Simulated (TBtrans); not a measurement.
# Naphthalenedithiol-26 between adatoms on two Al(111) faces, 3 x 3 cell: one junction, two ways to compute it

The conductance of naphthalenedithiol-26 between adatoms on two Al(111) faces, 3 x 3 cell, counted for one cell of the surface net, at zero bias, for electrons of each energy, on one geometry (PBE, SIESTA), by DZP basis; SZP basis. SZ, SZP and DZP are atomic-orbital bases of growing size. The atoms stand where they were built, without relaxation. Both spins are treated alike.

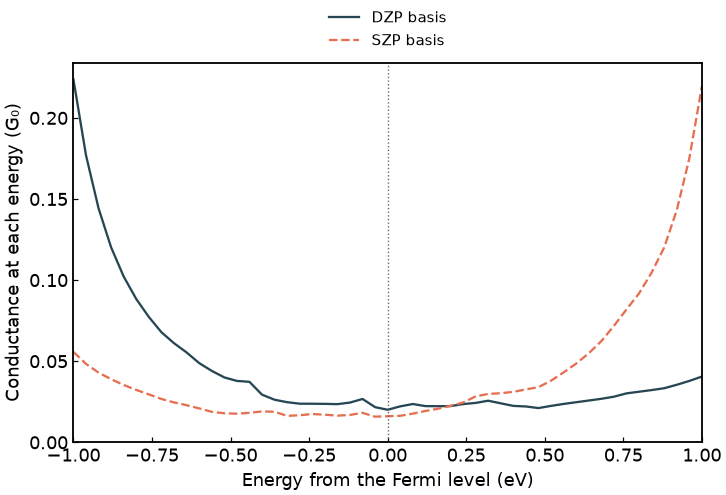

```
      run  conductance at the Fermi level (G₀ = 2e²/h)
DZP basis                                       0.0200
SZP basis                                       0.0160
```

At the Fermi level the conductances lie within 25 % of each other. Over the whole window the curves differ from the first one by 0.06 (root mean square). The largest difference from the first one anywhere in the window is 0.18 G₀.

Wall times in the study that this comes from, which may hold more runs than are used here (TBtrans, transmission, PBE, Al37H3C5S, 92 atoms, k-mesh 4×4×2, transverse mesh 4×4), all on 4 MPI ranks of Intel Xeon Platinum 8259CL at 2.50GHz (Skylake/Cascade Lake), shared host:

| basis | wall time |
| --- | --- |
| DZP | 12 min |
| SZP | 4.7 min |

Each time is that of one step. Some steps read the files of earlier runs, which need not all be listed here.
